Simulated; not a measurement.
# Where in k electrons pass: Pt(111) / four layers of Al(111) / Pt(111)

Electrons pass Pt(111) / four layers of Al(111) / Pt(111) along the stacking direction (PBE). Each point is one wave vector in the plane, which is kept on the way through; one spin is counted, at −0.02 eV from the Fermi level. The mesh has 20 × 20 points. All parts share one lattice in the plane, so those that would have another are stretched or squeezed there. The atoms stand where they were built, without relaxation. Spin–orbit coupling is left out.

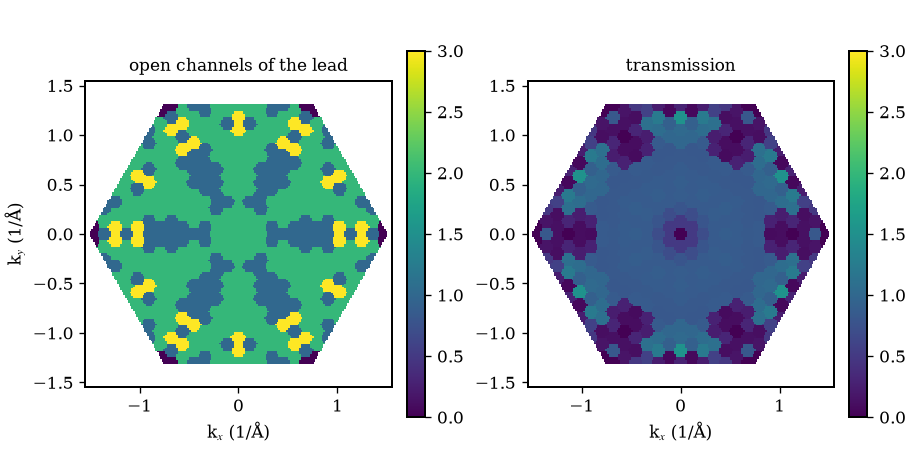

Averaged over the zone the lead offers 1.76 channels a cell and 0.66 passes, 37 %.

Unless a measurement is named, the values are calculated.

Measured cost: 1.7 min on 4 threads of Arm Neoverse V1, shared host (SCF and transmission, PBE, AlPt2, 12 atoms, k-mesh 13×13×1, cutoff 750 eV).
